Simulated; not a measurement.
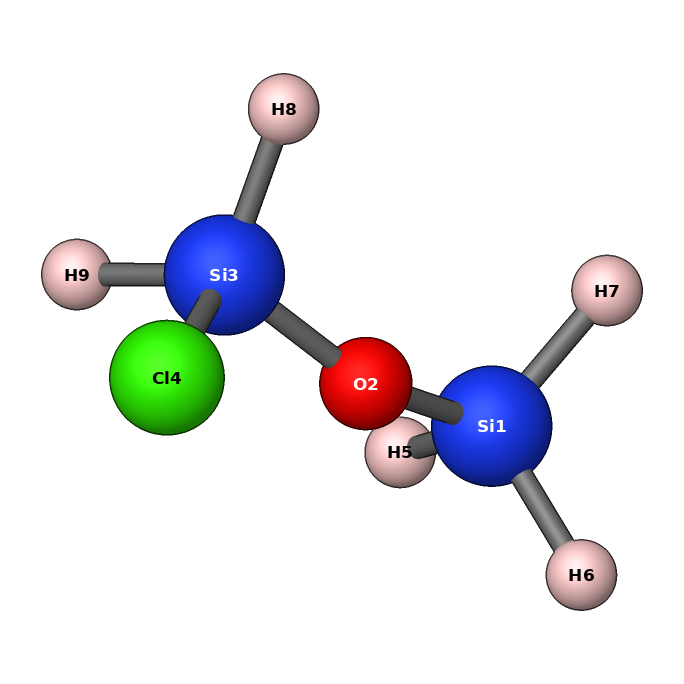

The questions are on Mulliken charges. The geometry was computed by an optimisation with PBE-D4/def2-SVP. No frequency run is at hand to confirm it as a minimum. Method: RKS PBE-D4/def2-SVP.

List the Mulliken charges.

```csv
atom,value (e)
Si1,0.50
O2,−0.49
Si3,0.60
Cl4,−0.23
H5,−0.08
H6,−0.07
H7,−0.08
H8,−0.07
H9,−0.07
```

Mulliken values depend strongly on the basis set and can even reverse the polarity of a bond.

Time and hardware: the run behind this (9 atoms in its input) took 2.9 s of wall time on 4 threads (processor not recorded). The program was a development build.
